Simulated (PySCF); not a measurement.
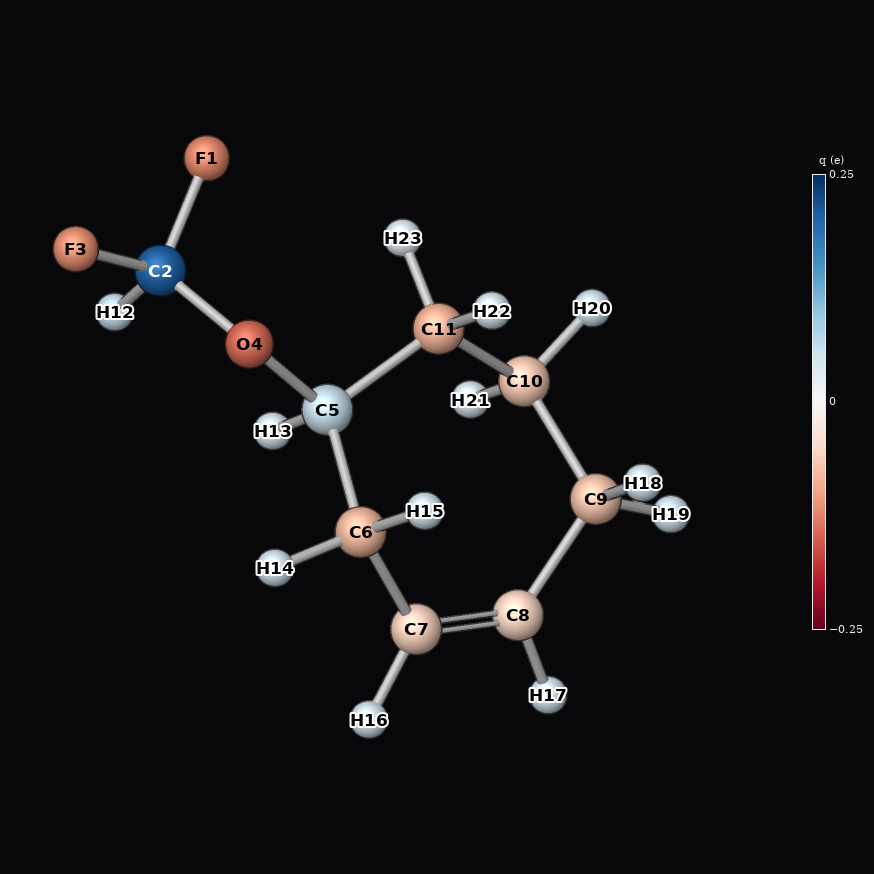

Atoms are coloured by their Hirshfeld charges. The geometry was computed by an optimisation with PBE0-D3(BJ)/def2-SVP. No frequency run is at hand to confirm it as a minimum. Method: PBE0/pcSseg-1 in chloroform (IEF-PCM) (PySCF 2.14.0).

Q: Which atom carries the highest charge (most positive or least negative)?

A: C2 (0.20 e).

Q: And the lowest?

A: O4 (−0.14 e).

List the Hirshfeld charges.

```json
{"atom": "F1", "value (e)": "−0.12"}
{"atom": "C2", "value (e)": "0.20"}
{"atom": "F3", "value (e)": "−0.11"}
{"atom": "O4", "value (e)": "−0.14"}
{"atom": "C5", "value (e)": "0.05"}
{"atom": "C6", "value (e)": "−0.08"}
{"atom": "C7", "value (e)": "−0.05"}
{"atom": "C8", "value (e)": "−0.05"}
{"atom": "C9", "value (e)": "−0.07"}
{"atom": "C10", "value (e)": "−0.06"}
{"atom": "C11", "value (e)": "−0.08"}
{"atom": "H12", "value (e)": "0.05"}
{"atom": "H13", "value (e)": "0.04"}
{"atom": "H14", "value (e)": "0.04"}
{"atom": "H15", "value (e)": "0.04"}
{"atom": "H16", "value (e)": "0.04"}
{"atom": "H17", "value (e)": "0.04"}
{"atom": "H18", "value (e)": "0.04"}
{"atom": "H19", "value (e)": "0.05"}
{"atom": "H20", "value (e)": "0.05"}
{"atom": "H21", "value (e)": "0.03"}
{"atom": "H22", "value (e)": "0.04"}
{"atom": "H23", "value (e)": "0.03"}
```

Timing: the PBE0/pcSseg-1 NMR shielding run behind this (23 atoms in its input) needed 85 s of wall time on one thread of Intel Xeon Platinum 8488C, with a peak memory of 1.3 GiB. The host was shared with other jobs, which can slow a run.
